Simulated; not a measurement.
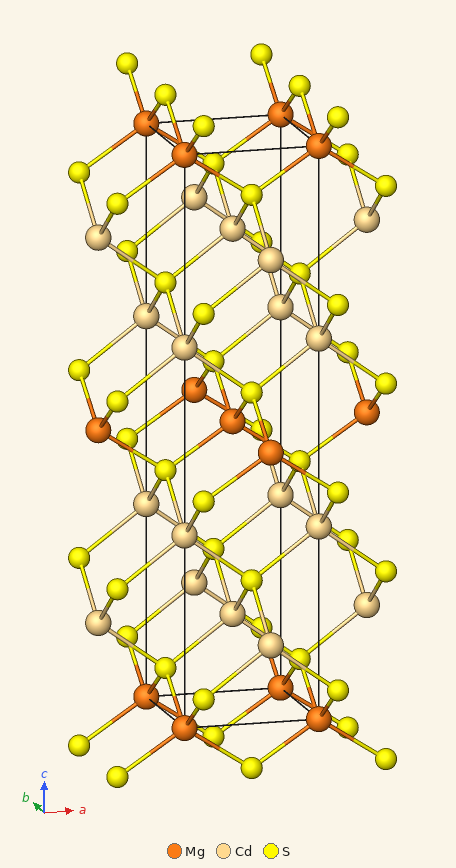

The crystal in a ball-and-stick representation, seen slightly off an axis. The conventional unit cell is outlined; an atom on or near a face, edge or corner is repeated at each equivalent position. The first bonded neighbours in the surrounding cells are also shown.

MgCd₂S₃, space group I-4m2 (No. 119), a = 4.142 Å, b = 4.142 Å, c = 17.487 Å, α = 90.00°, β = 90.00°, γ = 90.00°. The initial geometry was a structure type filled with these elements by a generator (whether the compound takes this form wasn't checked). Earlier steps of the study, as a rule a relaxation of our own, may have changed the cell and positions, so they can lie some per cent off the listed ones. A calculation with the program used it as input.

This one geometry was computed with an electronic-structure code (DFT, plane waves, PAW) at three levels of theory: LDA, r2SCAN and PBE.

Q: Which level gives the highest pressure at this volume, and what does that say about its equilibrium volume?

A: Highest: PBE (0.0 GPa), which points to the largest equilibrium volume. Lowest, with the smallest volume: LDA (-4.3 GPa). Levels within 0.5 GPa of each other can't be told apart.

Q: How does the band gap change with the level of theory?

A: LDA: a gap of 1.39 eV, direct; PBE: a gap of 1.66 eV, direct; r2SCAN: a gap of 2.14 eV, direct.

Q: Collect the results in a table.

A:
| level | cutoff (eV) | k-mesh of the run's cell | gap (eV) | pressure (GPa) |
| --- | --- | --- | --- | --- |
| LDA | 420 | 10×10×10 | 1.39 | -4.3 |
| r2SCAN | 500 | 10×10×10 | 2.14 | -1.3 |
| PBE | 420 | 10×10×10 | 1.66 | 0.0 |

Gaps are taken on the k-mesh, the band path or extra points of each run.

Wall times with 6 atoms in the input: LDA single point, 5.5 min; PBE single point, 6.5 min; r2SCAN single point, 10 min. They ran on one thread of Intel Xeon Platinum 8259CL (Skylake/Cascade Lake). Launch command: `dft run input.yaml --threads 1 --pin off --max-ram 2560MiB --backend cpu --events-out ev --progress --plain --runs-dir out`. This isn't a like-for-like benchmark. The hosts were shared with other jobs. The program was a development build.
